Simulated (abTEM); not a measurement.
# High-resolution microscope picture of CsSnBr₃ along [001]

CsSnBr₃ (space group Pm3̄m, No. 221), a = 5.849 Å. Simulated picture (abTEM, multislice) for a parallel beam of 200 keV electrons through 12 Å of crystal, with a spherical aberration of 2.0 µm and a 35 mrad aperture. Underfocus counts as positive. On the right, the intensity at the marked columns in five pictures at separate settings of the focus.

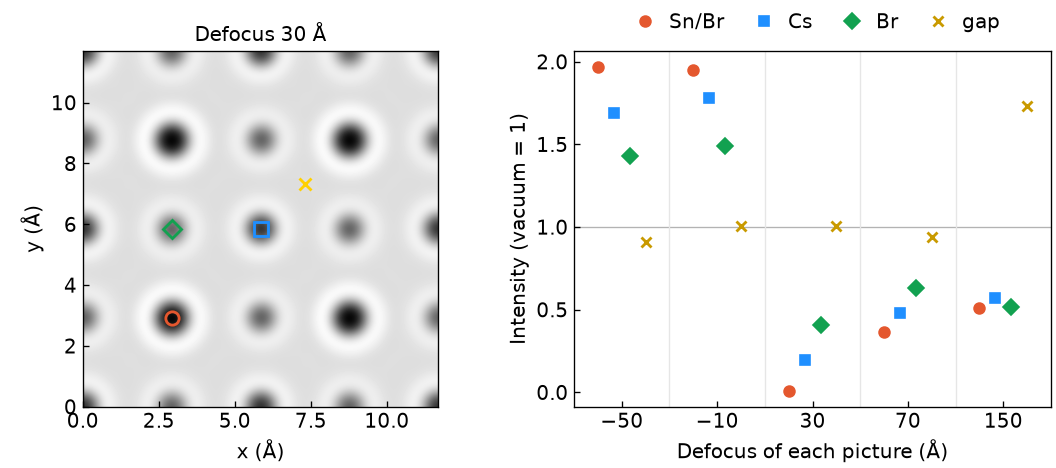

The Sn/Br column is dark at a defocus of 30 Å (0.01 of the vacuum level) and bright at −50 Å (1.97). So a spot's brightness alone doesn't tell whether an atom sits there. In the picture shown, the darkest of these places is the Sn/Br column (0.01) and the brightest the gap (1.00).

Run time: 4.5 s on 1 thread of Arm Neoverse V2, shared host (abTEM, HRTEM image, CsSnBr3).
